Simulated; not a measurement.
CH$_{4}$FOSn: geometry relaxation (part 1 of 2)

CH$_{4}$FOSn, multiplicity 2, computed with B3LYP/def2-SVP, UKS, core potentials def2-SVP.

Figures and captions count atoms from 1; the log counts them from 0 in places.

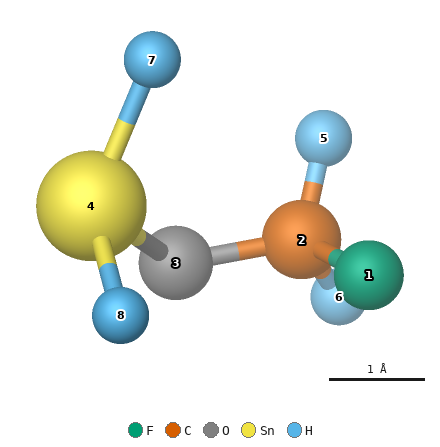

**Figure 1.** The starting structure (ball-and-stick view, seen at a tilt; atoms are numbered from 1 in the order of the input). Sticks mark near contacts. Bond lengths as drawn: C–F 1.40 Å, C–H 1.10 Å, C–O 1.35 Å, H–Sn 1.70 Å and O–Sn 1.99 Å.

### Summary

| quantity | value |
| --- | --- |
| outcome | converged |
| total energy | −429.737659 hartree |
| basis functions | 88 |
| largest force | 0.006 eV/Å |
| ⟨S²⟩ | 0.753 |
| SCF solution under orbital rotations | stable |
| dipole moment | 1.14 D |
| hardware | 1 thread of Arm Neoverse V2, 24 GiB of memory available, shared host |
| wall time | 3.3 min |
| peak memory | 0.25 GiB |

### Input file
```yaml
crystal:
  periodic: [false, false, false]
  atoms:
    - {symbol: F, position_ang: [-0.596800, 1.754200, 0.031500]}
    - {symbol: C, position_ang: [-1.291500, 0.566100, 0.277800]}
    - {symbol: O, position_ang: [-0.736000, -0.463400, -0.405000]}
    - {symbol: Sn, position_ang: [1.239300, -0.701500, -0.319700]}
    - {symbol: H, position_ang: [-1.258800, 0.434000, 1.369300]}
    - {symbol: H, position_ang: [-2.319100, 0.724600, -0.066100]}
    - {symbol: H, position_ang: [1.690100, -0.390300, 1.294800]}
    - {symbol: H, position_ang: [1.953500, 0.363100, -1.434400]}
basis:
  gaussian: {orbitals: def2-SVP}
relax: {}
total_charge: 0
magnetization: {spin_polarized: true, initial_magnetization: 1}
hamiltonian: {xc: {name: B3LYP}}
```

Command:
```bash
dft run molecule.yaml --threads 1 --pin off --max-ram 3480MiB --events-out events.jsonl --progress --plain --runs-dir runs
```

### Output
```
The last accepted step is kept in runs//last_step.txt (removed where the run ends without a failure and the disk answers)
Functional definition: B3LYP
  name "B3LYP"
  parameter a0 = 0.2
  parameter ax = 0.72
  parameter ac = 0.81
  exchange = (1 - a0 - ax)*slater_x + ax*b88_x + a0*exact_x
  correlation = (1 - ac)*vwn_rpa_c + ac*lyp_c
1037 factors; integrals over basis functions are off by at most 3.5e-4 eV
mean field evaluation 1: about -11689.0421 eV, gradient 3.4e1 eV
mean field evaluation 2: about -11659.0693 eV, gradient 8.4e1 eV
mean field evaluation 4: about -11693.4278 eV, gradient 6.2e0 eV
mean field evaluation 8: about -11693.5804 eV, gradient 1.3e-1 eV
mean field evaluation 16: about -11693.5805 eV, gradient 5.9e-5 eV
mean field -11693.58045980 eV, -429.7311557042 hartree, gradient 5.9e-5 eV, S^2 0.751451; 0 other end points of the search recorded, 0 dependent functions left out
the calculation of the forces begins
reference -11693.58069316 eV, -429.7311642800 hartree; 25, 24 occupied and 63, 64 virtual orbitals, 1037 factors
relax step   1: F+E_penalty+E_count = -11693.58045980 eV  Δ(F+E_penalty+E_count) = +0.000e0 eV  max|allowed force component| = 7.311e-1 eV/Å  Δτ_max = 0.0000 Å  (28 SCF iters, accepted)
these checks for a lower state are left out or cut short: starts, cluster_reference, orbital_swaps, neighbouring_geometries, increment
1037 factors; integrals over basis functions are off by at most 3.7e-4 eV
mean field -11693.63629610 eV, -429.7332076502 hartree, gradient 1.0e-5 eV, S^2 0.752140; 0 other end points of the search recorded, 0 dependent functions left out
[... from here on the field's lines of each further geometry are left out, up to the last ...]
relax step   2: F+E_penalty+E_count = -11693.63629610 eV  Δ(F+E_penalty+E_count) = -5.584e-2 eV  max|allowed force component| = 2.379e-1 eV/Å  Δτ_max = 0.0717 Å  (34 SCF iters, accepted)
relax step   3: F+E_penalty+E_count = -11693.64328269 eV  Δ(F+E_penalty+E_count) = -6.987e-3 eV  max|allowed force component| = 7.290e-2 eV/Å  Δτ_max = 0.0334 Å  (33 SCF iters, accepted)
relax step   4: F+E_penalty+E_count = -11693.64845350 eV  Δ(F+E_penalty+E_count) = -5.171e-3 eV  max|allowed force component| = 8.211e-2 eV/Å  Δτ_max = 0.0686 Å  (33 SCF iters, accepted)
relax step   5: F+E_penalty+E_count = -11693.65405819 eV  Δ(F+E_penalty+E_count) = -5.605e-3 eV  max|allowed force component| = 1.196e-1 eV/Å  Δτ_max = 0.1157 Å  (33 SCF iters, accepted)
relax step   6: F+E_penalty+E_count = -11693.65242836 eV  Δ(F+E_penalty+E_count) = +1.630e-3 eV  max|allowed force component| = 2.451e-1 eV/Å  Δτ_max = 0.1770 Å  (33 SCF iters, rejected (line search))
relax step   7: F+E_penalty+E_count = -11693.65888484 eV  Δ(F+E_penalty+E_count) = -4.827e-3 eV  max|allowed force component| = 5.345e-2 eV/Å  Δτ_max = 0.0883 Å  (32 SCF iters, accepted)
relax step   8: F+E_penalty+E_count = -11693.66112097 eV  Δ(F+E_penalty+E_count) = -2.236e-3 eV  max|allowed force component| = 1.750e-1 eV/Å  Δτ_max = 0.0975 Å  (33 SCF iters, accepted)
relax step   9: F+E_penalty+E_count = -11693.66075169 eV  Δ(F+E_penalty+E_count) = +3.693e-4 eV  max|allowed force component| = 2.588e-1 eV/Å  Δτ_max = 0.0952 Å  (32 SCF iters, rejected (line search))
relax step  10: F+E_penalty+E_count = -11693.66405686 eV  Δ(F+E_penalty+E_count) = -2.936e-3 eV  max|allowed force component| = 1.264e-1 eV/Å  Δτ_max = 0.0473 Å  (32 SCF iters, accepted)
relax step  11: F+E_penalty+E_count = -11693.66812061 eV  Δ(F+E_penalty+E_count) = -4.064e-3 eV  max|allowed force component| = 7.496e-2 eV/Å  Δτ_max = 0.0750 Å  (32 SCF iters, accepted)
relax step  12: F+E_penalty+E_count = -11693.67267246 eV  Δ(F+E_penalty+E_count) = -4.552e-3 eV  max|allowed force component| = 1.346e-1 eV/Å  Δτ_max = 0.1113 Å  (32 SCF iters, accepted)
relax step  13: F+E_penalty+E_count = -11693.66940462 eV  Δ(F+E_penalty+E_count) = +3.268e-3 eV  max|allowed force component| = 4.648e-1 eV/Å  Δτ_max = 0.1646 Å  (33 SCF iters, rejected (line search))
relax step  14: F+E_penalty+E_count = -11693.67785703 eV  Δ(F+E_penalty+E_count) = -5.185e-3 eV  max|allowed force component| = 5.454e-2 eV/Å  Δτ_max = 0.0823 Å  (32 SCF iters, accepted)
relax step  15: F+E_penalty+E_count = -11693.68248884 eV  Δ(F+E_penalty+E_count) = -4.632e-3 eV  max|allowed force component| = 5.683e-2 eV/Å  Δτ_max = 0.0823 Å  (33 SCF iters, accepted)
relax step  16: F+E_penalty+E_count = -11693.68842107 eV  Δ(F+E_penalty+E_count) = -5.932e-3 eV  max|allowed force component| = 2.682e-1 eV/Å  Δτ_max = 0.1232 Å  (32 SCF iters, accepted)
relax step  17: F+E_penalty+E_count = -11693.68480904 eV  Δ(F+E_penalty+E_count) = +3.612e-3 eV  max|allowed force component| = 4.244e-1 eV/Å  Δτ_max = 0.1702 Å  (33 SCF iters, rejected (line search))
relax step  18: F+E_penalty+E_count = -11693.69806084 eV  Δ(F+E_penalty+E_count) = -9.640e-3 eV  max|allowed force component| = 1.374e-1 eV/Å  Δτ_max = 0.0823 Å  (33 SCF iters, accepted)
relax step  19: F+E_penalty+E_count = -11693.70665885 eV  Δ(F+E_penalty+E_count) = -8.598e-3 eV  max|allowed force component| = 1.016e-1 eV/Å  Δτ_max = 0.0905 Å  (32 SCF iters, accepted)
relax step  20: F+E_penalty+E_count = -11693.71837954 eV  Δ(F+E_penalty+E_count) = -1.172e-2 eV  max|allowed force component| = 1.608e-1 eV/Å  Δτ_max = 0.1388 Å  (33 SCF iters, accepted)
relax step  21: F+E_penalty+E_count = -11693.71975109 eV  Δ(F+E_penalty+E_count) = -1.372e-3 eV  max|allowed force component| = 3.702e-1 eV/Å  Δτ_max = 0.1972 Å  (34 SCF iters, accepted)
relax step  22: F+E_penalty+E_count = -11693.74750467 eV  Δ(F+E_penalty+E_count) = -2.775e-2 eV  max|allowed force component| = 1.579e-1 eV/Å  Δτ_max = 0.1789 Å  (33 SCF iters, accepted)
relax step  23: F+E_penalty+E_count = -11693.72317429 eV  Δ(F+E_penalty+E_count) = +2.433e-2 eV  max|allowed force component| = 6.508e-1 eV/Å  Δτ_max = 0.2000 Å  (33 SCF iters, rejected (line search))
relax step  24: F+E_penalty+E_count = -11693.75409825 eV  Δ(F+E_penalty+E_count) = -6.594e-3 eV  max|allowed force component| = 9.871e-2 eV/Å  Δτ_max = 0.0950 Å  (33 SCF iters, accepted)
relax step  25: F+E_penalty+E_count = -11693.75358342 eV  Δ(F+E_penalty+E_count) = +5.148e-4 eV  max|allowed force component| = 2.191e-1 eV/Å  Δτ_max = 0.0767 Å  (33 SCF iters, rejected (line search))
relax step  26: F+E_penalty+E_count = -11693.75569135 eV  Δ(F+E_penalty+E_count) = -1.593e-3 eV  max|allowed force component| = 3.249e-2 eV/Å  Δτ_max = 0.0369 Å  (32 SCF iters, accepted)
relax step  27: F+E_penalty+E_count = -11693.75600648 eV  Δ(F+E_penalty+E_count) = -3.151e-4 eV  max|allowed force component| = 7.483e-2 eV/Å  Δτ_max = 0.0500 Å  (33 SCF iters, accepted)
relax step  28: F+E_penalty+E_count = -11693.75698898 eV  Δ(F+E_penalty+E_count) = -9.825e-4 eV  max|allowed force component| = 1.685e-2 eV/Å  Δτ_max = 0.0252 Å  (33 SCF iters, accepted)
relax step  29: F+E_penalty+E_count = -11693.75712927 eV  Δ(F+E_penalty+E_count) = -1.403e-4 eV  max|allowed force component| = 6.052e-3 eV/Å  Δτ_max = 0.0104 Å  (28 SCF iters, accepted)
the calculation of the forces begins
reference -11693.75741969 eV, -429.7376588601 hartree; 25, 24 occupied and 63, 64 virtual orbitals, 1037 factors
relax step  30: F+E_penalty+E_count = -11693.75718324 eV  Δ(F+E_penalty+E_count) = -5.398e-5 eV  max|allowed force component| = 5.470e-3 eV/Å  Δτ_max = 0.0129 Å  (28 SCF iters, accepted)
1037 factors; integrals over basis functions are off by at most 4.0e-4 eV
mean field evaluation 224: about -11693.5895 eV, gradient 6.7e0 eV
```

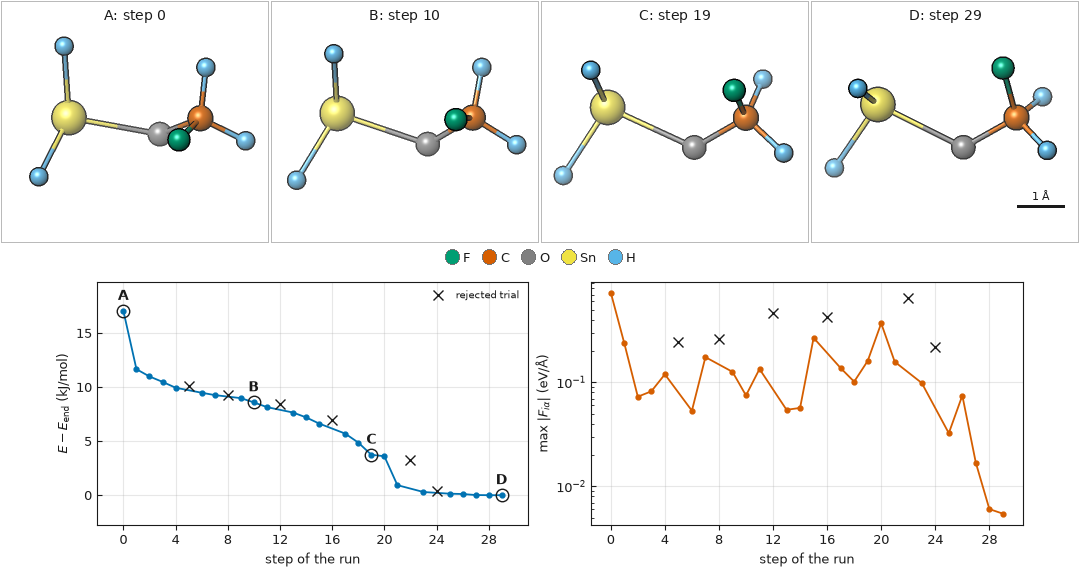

**Figure 2.** Frames of the relaxation (ball-and-stick view, seen on its broad side) above the curves, on which the letters mark them (the first geometry is step 0 here and step 1 in the log).

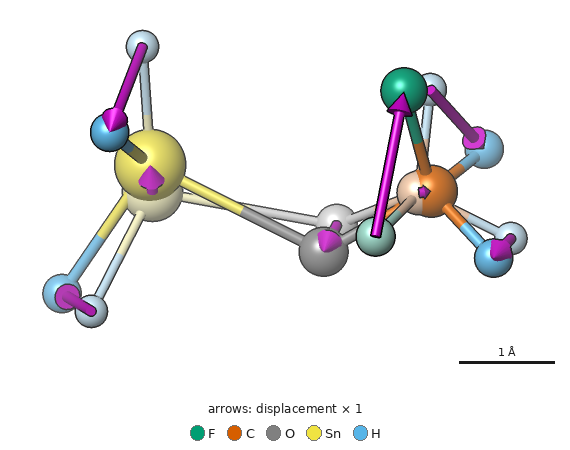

**Figure 3.** Start (faint) and end (solid) with the displacements as pink arrows, at true length (ball-and-stick view, seen on its broad side). The two geometries are laid on each other by the best rigid fit. F1 moves most after the best rigid fit: 1.61 Å. Largest moves by element: F 1.61 Å, H 1.51 Å, O 0.65 Å, Sn 0.38 Å, C 0.13 Å. Among the contacts that change: O3–Sn4 1.991 → 2.042 Å, Sn4–H8 1.699 → 1.744 Å, Sn4–H7 1.705 → 1.747 Å, C2–H5 1.100 → 1.110 Å. Among the angles that change: O3–Sn4–H8 108.3° → 97.6°, C2–O3–Sn4 118.4° → 122.8°, H7–Sn4–H8 113.3° → 110.1°. The energy falls by 17.1 kJ/mol in 29 geometry steps. Largest force component: 0.73 eV/Å at the start, 0.0055 eV/Å at the end. The line search rejected the trial steps at points 5, 8, 12, 16, 22, 24 (counted from 0) and went back. (Atoms are counted from 1 in the order of the input.)

```
mean field -11693.75718324 eV, -429.7376501709 hartree, gradient 2.4e-5 eV, S^2 0.752590; 1 other end points of the search recorded, 0 dependent functions left out
the calculation of the forces begins
reference -11693.75741969 eV, -429.7376588601 hartree; 25, 24 occupied and 63, 64 virtual orbitals, 1037 factors
Total energy: -11693.75741969 eV, -429.7376588601 hartree
Atom 0 at    -0.817233     1.126666     1.427987 Å, force     0.000448    -0.002004    -0.000723 eV/Å
Atom 1 at    -1.424882     0.543508     0.315681 Å, force     0.000041    -0.001881    -0.005470 eV/Å
Atom 2 at    -0.499353     0.062581    -0.554548 Å, force    -0.000068     0.001127     0.004895 eV/Å
Atom 3 at     1.378189    -0.493718     0.024819 Å, force     0.000433     0.001895    -0.001821 eV/Å
Atom 4 at    -2.092709    -0.250352     0.709922 Å, force     0.000436     0.003594     0.001426 eV/Å
Atom 5 at    -2.030240     1.331089    -0.175606 Å, force     0.001263    -0.001695     0.000959 eV/Å
Atom 6 at     2.201118     0.958520     0.539915 Å, force    -0.002230    -0.000805     0.000575 eV/Å
Atom 7 at     1.965810    -0.991495    -1.539969 Å, force    -0.000322    -0.000230     0.000159 eV/Å
Dipole moment:     0.090561    -0.213743     0.049109 e Å
```

### Trajectory as extended XYZ (Å, eV, eV/Å), 26 of the 30 frames kept, from step=1 to step=30
```
8
Properties=species:S:1:pos:R:3:forces:R:3 step=1 energy=-11693.58046
F    -0.5968    1.7542    0.0315    0.0775   0.0599  -0.0107
C    -1.2915    0.5661    0.2778    0.1181   0.2049  -0.0775
O    -0.7360   -0.4634   -0.4050   -0.7311  -0.0178  -0.1954
Sn    1.2393   -0.7015   -0.3197    0.6649  -0.7180  -0.1569
H    -1.2588    0.4340    1.3693   -0.0722  -0.0563   0.3598
H    -2.3191    0.7246   -0.0661   -0.3712   0.0168  -0.0590
H     1.6901   -0.3903    1.2948    0.1055   0.1623   0.4964
H     1.9535    0.3631   -1.4344    0.2085   0.3482  -0.3566
8
Properties=species:S:1:pos:R:3:forces:R:3 step=2 energy=-11693.63630
F    -0.5946    1.7572    0.0698   -0.0235  -0.0182   0.0239
C    -1.3055    0.5704    0.2840    0.2379   0.0466  -0.0227
O    -0.7448   -0.4535   -0.4125   -0.1112  -0.0254  -0.1251
Sn    1.2701   -0.7500   -0.3368    0.0948   0.1598   0.1741
H    -1.2983    0.4161    1.3813   -0.0325  -0.0201   0.0987
H    -2.3355    0.7413   -0.0715   -0.1176  -0.0087  -0.0325
H     1.6972   -0.3495    1.3282   -0.0067  -0.0324  -0.1697
H     1.9920    0.3547   -1.4942   -0.0412  -0.1016   0.0534
8
Properties=species:S:1:pos:R:3:forces:R:3 step=3 energy=-11693.64328
F    -0.5968    1.7603    0.0932   -0.0156  -0.0400   0.0309
C    -1.3093    0.5705    0.2830    0.0729   0.0305  -0.0033
O    -0.7502   -0.4420   -0.4321   -0.0109   0.0266  -0.0377
Sn    1.2681   -0.7386   -0.3220    0.0393   0.0048   0.0275
H    -1.3104    0.3952    1.3800   -0.0126  -0.0031   0.0123
H    -2.3409    0.7484   -0.0739   -0.0256  -0.0086  -0.0022
H     1.7200   -0.3301    1.3214   -0.0249   0.0251  -0.0481
H     2.0003    0.3231   -1.5013   -0.0226  -0.0354   0.0206
8
Properties=species:S:1:pos:R:3:forces:R:3 step=4 energy=-11693.64845
F    -0.5831    1.7573    0.1470   -0.0324  -0.0772   0.0240
C    -1.3072    0.5670    0.2856   -0.0419   0.0057   0.0165
O    -0.7494   -0.4258   -0.4593    0.0518   0.0661   0.0245
Sn    1.2685   -0.7404   -0.3127   -0.0547  -0.0311  -0.0059
H    -1.3284    0.3539    1.3788    0.0128   0.0103  -0.0821
H    -2.3356    0.7637   -0.0793    0.0583  -0.0027   0.0272
H     1.7092   -0.2639    1.3071   -0.0053   0.0274   0.0343
H     2.0066    0.2750   -1.5190    0.0113   0.0015  -0.0384
8
Properties=species:S:1:pos:R:3:forces:R:3 step=6 energy=-11693.65243 accepted=F
F    -0.5842    1.7559    0.3722   -0.2194  -0.2305  -0.0255
C    -1.3189    0.5589    0.2989    0.2451   0.0779   0.0719
O    -0.7165   -0.3159   -0.5568   -0.0151   0.1261   0.1316
Sn    1.2718   -0.7294   -0.2804    0.0189   0.0366   0.0181
H    -1.3881    0.1896    1.3507   -0.0100   0.0475  -0.1856
H    -2.3277    0.8102   -0.0816    0.0417   0.0108   0.0057
H     1.6684   -0.0267    1.2840    0.0162  -0.0381  -0.1619
H     2.0758    0.0442   -1.6389   -0.0773  -0.0303   0.1457
```
